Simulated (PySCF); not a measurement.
# Two runs on C4H5P

System: C4H5P.
Method of run A: GIAO PBE0/cc-pVDZ NMR shielding, non-relativistic, gas phase (PySCF 2.14.0).

The geometry comes from this level: PBE0-D3(BJ)/def2-SVP. Text and figures count atoms from 1; the logs count them from 0 in places.

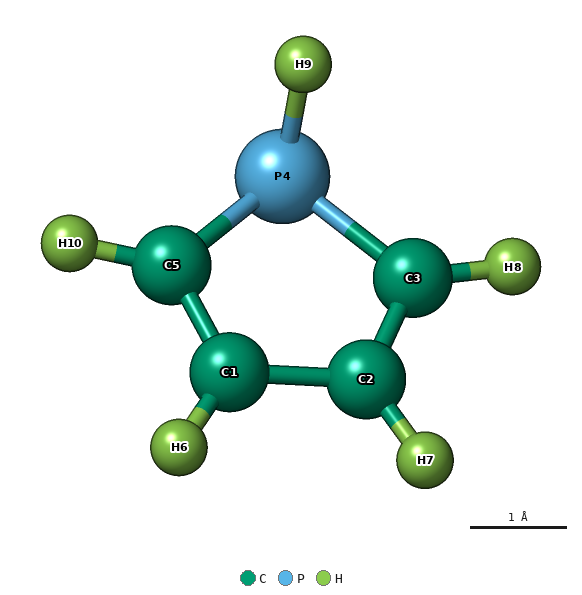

**Figure 1.** The structure as given in the input (ball-and-stick view, seen at a tilt; atoms are numbered from 1 in the order of the input).

Input file, run A:
```
{"job": {"kind": "nmr", "xc": "PBE0", "basis": "cc-pVDZ", "pop": true}, "charge": 0, "multiplicity": 1}
C     -0.300814    -1.000333     0.397340
C      1.054703    -0.574349     0.090855
C      1.161738     0.733915    -0.254781
P     -0.480831     1.461084    -0.422376
C     -1.231188    -0.017994     0.287659
H     -0.535698    -2.028192     0.687561
H      1.904589    -1.261001     0.136210
H      2.091059     1.234316    -0.531310
H     -0.511597     2.358248     0.687420
H     -2.300430    -0.146078     0.463280
```

The first line tells a small driver script what to run in PySCF; the rest is the geometry in Å.

Command:
```bash
OMP_NUM_THREADS=1 python <driver script> task.json out
```

Hardware: 1 CPU thread, shared host.

Output (run A):
```
coarse grid: 9072 points
cycle   1  E = -496.3952816996  dE =  7.145e-01  |g| = 3.219e-01  |ddm| = 6.046e+00
cycle   2  E = -496.3770549205  dE =  1.823e-02  |g| = 4.068e-01  |ddm| = 1.330e+00
cycle   3  E = -496.4254180062  dE = -4.836e-02  |g| = 4.233e-02  |ddm| = 7.366e-01
cycle   4  E = -496.4256885875  dE = -2.706e-04  |g| = 3.490e-02  |ddm| = 1.244e-01
cycle   5  E = -496.4260234595  dE = -3.349e-04  |g| = 5.605e-03  |ddm| = 5.250e-02
cycle   6  E = -496.4260329085  dE = -9.449e-06  |g| = 9.888e-04  |ddm| = 1.314e-02
final grid: 83624 points
cycle   7  E = -496.4373796786  dE = -1.169e-05  |g| = 7.343e-03  |ddm| = 5.649e-02
cycle   8  E = -496.4373656350  dE =  1.404e-05  |g| = 9.885e-03  |ddm| = 3.126e-02
cycle   9  E = -496.4373953305  dE = -2.970e-05  |g| = 1.157e-03  |ddm| = 1.867e-02
cycle  10  E = -496.4373957006  dE = -3.700e-07  |g| = 3.169e-04  |ddm| = 1.999e-03
cycle  11  E = -496.4373957271  dE = -2.654e-08  |g| = 3.761e-05  |ddm| = 4.840e-04
cycle  12  E = -496.4373957275  dE = -3.499e-10  |g| = 1.553e-05  |ddm| = 9.614e-05
converged SCF energy = -496.4373957275

GIAO shielding tensors (ppm)
atom      isotropic    diamagn.    paramagn.     s11        s22        s33       span
  0 C       58.251     252.050    -193.799    -36.980     54.711    157.023    194.003
  1 C       58.243     251.982    -193.739    -37.014     54.716    157.026    194.040
  2 C       62.768     256.263    -193.495    -37.794     50.992    175.107    212.901
  3 P      442.150     970.600    -528.450    375.913    440.458    510.080    134.167
  4 C       62.780     256.141    -193.361    -37.779     51.027    175.091    212.870
  5 H       24.120      30.404      -6.284     21.937     22.877     27.547      5.610
  6 H       24.118      30.247      -6.128     21.935     22.876     27.544      5.609
  7 H       24.396      30.531      -6.134     21.876     25.055     26.258      4.383
  8 H       26.067      28.877      -2.810     21.385     23.743     33.074     11.689
  9 H       24.396      30.722      -6.326     21.876     25.055     26.258      4.382
```

The input of run B differs as follows (lines with − go, lines with + come):
```diff
-"basis": "cc-pVDZ"
+"basis": "aug-cc-pVDZ"
```

How does run B compare with run A?

The total energy of run B is 5.4 kcal/mol lower, which measures the change of settings and not a stability. The HOMO goes from −6.67 to −6.80 eV. The LUMO goes from −1.04 to −1.25 eV. The dipole moment goes from 0.75 to 0.82 D. Of all shieldings, the largest change is that of C3 and C5, by −1.6 ppm. Diffuse functions give room to the loosely bound empty orbitals, which lowers the LUMO. The number of SCF iterations is the same. The basis functions go from 99 to 164.

Output (run B):
```
coarse grid: 9072 points
cycle   1  E = -496.4022265783  dE =  7.109e-01  |g| = 3.308e-01  |ddm| = 1.045e+01
cycle   2  E = -496.3760663531  dE =  2.616e-02  |g| = 4.435e-01  |ddm| = 2.605e+00
cycle   3  E = -496.4340953863  dE = -5.803e-02  |g| = 4.243e-02  |ddm| = 1.220e+00
cycle   4  E = -496.4343465927  dE = -2.512e-04  |g| = 3.630e-02  |ddm| = 1.619e-01
cycle   5  E = -496.4347125370  dE = -3.659e-04  |g| = 5.668e-03  |ddm| = 9.503e-02
cycle   6  E = -496.4347222209  dE = -9.684e-06  |g| = 9.746e-04  |ddm| = 1.929e-02
final grid: 83624 points
cycle   7  E = -496.4460460705  dE = -1.472e-05  |g| = 7.331e-03  |ddm| = 1.979e-01
cycle   8  E = -496.4460300009  dE =  1.607e-05  |g| = 1.020e-02  |ddm| = 4.965e-02
cycle   9  E = -496.4460616377  dE = -3.164e-05  |g| = 1.151e-03  |ddm| = 2.735e-02
cycle  10  E = -496.4460620015  dE = -3.639e-07  |g| = 3.394e-04  |ddm| = 3.090e-03
cycle  11  E = -496.4460620316  dE = -3.013e-08  |g| = 5.053e-05  |ddm| = 1.090e-03
cycle  12  E = -496.4460620323  dE = -6.191e-10  |g| = 2.021e-05  |ddm| = 2.276e-04
converged SCF energy = -496.4460620323

GIAO shielding tensors (ppm)
atom      isotropic    diamagn.    paramagn.     s11        s22        s33       span
  0 C       57.629     206.940    -149.311    -38.278     53.208    157.956    196.234
  1 C       57.622     206.566    -148.944    -38.312     53.219    157.959    196.272
  2 C       61.200     236.569    -175.369    -40.278     49.349    174.527    214.805
  3 P      442.986     971.430    -528.444    383.409    441.093    504.456    121.047
  4 C       61.209     236.685    -175.476    -40.261     49.383    174.506    214.767
  5 H       23.894      33.156      -9.262     21.791     22.637     27.255      5.464
  6 H       23.893      33.199      -9.306     21.789     22.636     27.253      5.464
  7 H       24.185      37.541     -13.357     21.611     24.813     26.129      4.518
  8 H       25.966      23.060       2.906     21.453     23.873     32.573     11.119
  9 H       24.184      37.479     -13.295     21.612     24.813     26.128      4.517
```

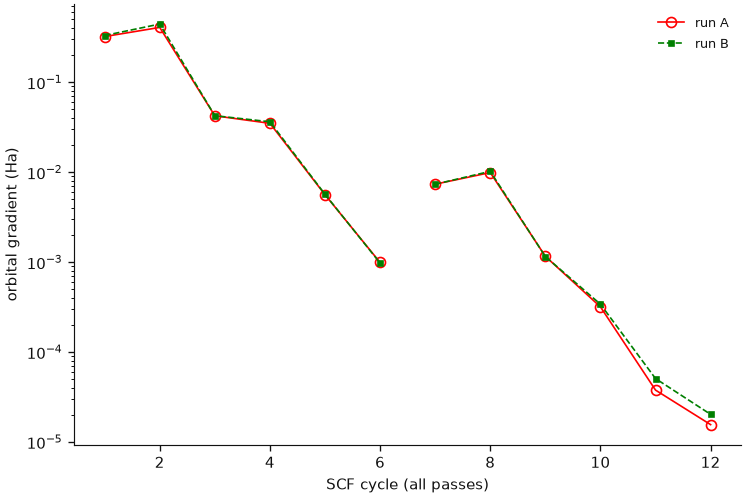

**Figure 2.** Convergence of the two runs: orbital gradient against the SCF cycle. A break in a curve parts two SCF passes (coarse and final grid). Run A takes 12 cycles in all, and run B takes 12.

The two runs side by side:

| quantity | run A | run B |
| --- | --- | --- |
| outcome | converged | converged |
| total energy (hartree) | −496.437396 | −496.446062 |
| HOMO (eV) | −6.67 | −6.80 |
| LUMO (eV) | −1.04 | −1.25 |
| dipole moment (D) | 0.75 | 0.82 |
| shielding of C1 (ppm) | 58.3 | 57.6 |
| shielding of C2 (ppm) | 58.2 | 57.6 |
| shielding of C3 (ppm) | 62.8 | 61.2 |
| shielding of P4 (ppm) | 442.2 | 443.0 |
| shielding of C5 (ppm) | 62.8 | 61.2 |
| shielding of H6 (ppm) | 24.1 | 23.9 |
| shielding of H7 (ppm) | 24.1 | 23.9 |
| SCF iterations | 12 | 12 |
| basis functions | 99 | 164 |
| wall time (shared host) | 5.2 s | 9.8 s |

Hardware for the timed runs behind this: one thread of Arm Neoverse V2. The machines were shared with other jobs.
